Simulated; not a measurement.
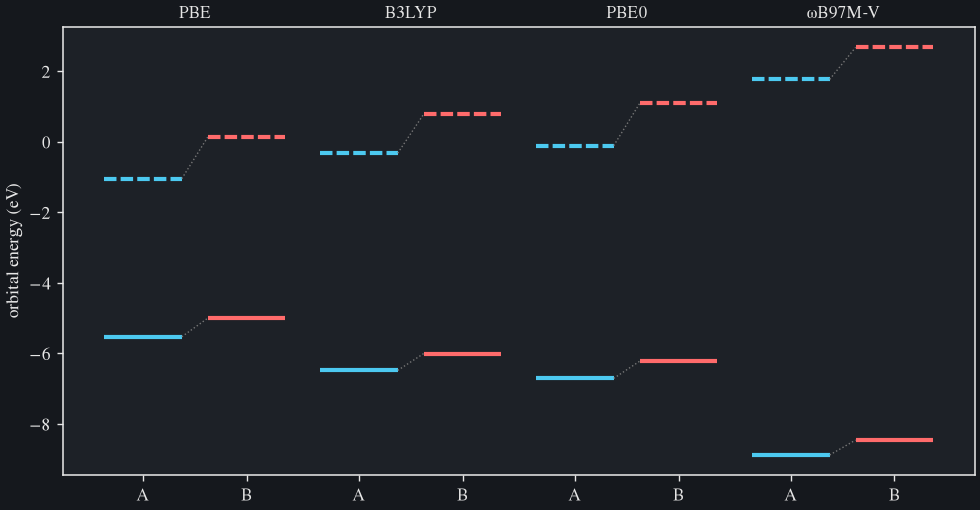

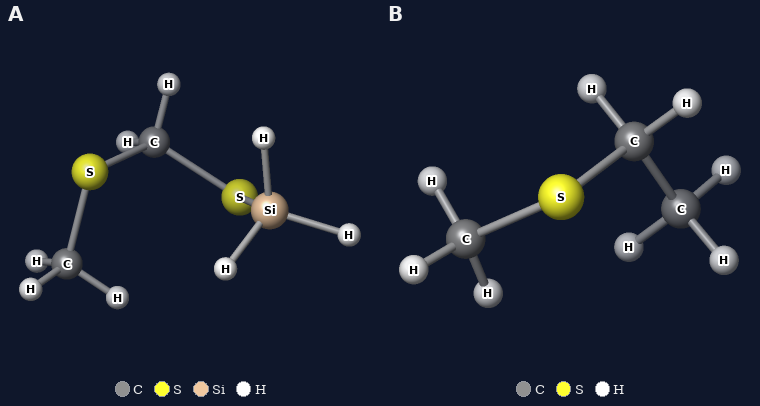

One change: A, C₂H₈S₂Si (SMILES CSCS[SiH3]), becomes B, C₃H₈S (SMILES CCSC). SiH₃S (bound through S) on C is replaced by CH₃. HOMO (solid) and LUMO (dashed) computed in def2-TZVPP at PBE0-D4/def2-TZVP geometries, both minima by their frequencies, gas phase. Empty levels above zero depend strongly on the basis.

> What does the change do to HOMO and LUMO?

PBE: the HOMO rises by 0.52 eV, the LUMO rises by 1.18 eV, and the separation goes from 4.48 to 5.13 eV. B3LYP: the HOMO rises by 0.48 eV, the LUMO rises by 1.10 eV, and the separation goes from 6.16 to 6.79 eV. PBE0: the HOMO rises by 0.48 eV, the LUMO rises by 1.20 eV, and the separation goes from 6.60 to 7.31 eV. ωB97M-V: the HOMO rises by 0.42 eV, the LUMO rises by 0.91 eV, and the separation goes from 10.65 to 11.13 eV.

> Do the functionals agree on the effect?

They agree on the direction for both levels; the HOMO shift lies between 0.42 and 0.52 eV and the LUMO shift between 0.91 and 1.20 eV, while the separations themselves differ by up to 6.2 eV between functionals.

Note: one conformer of each flexible molecule.
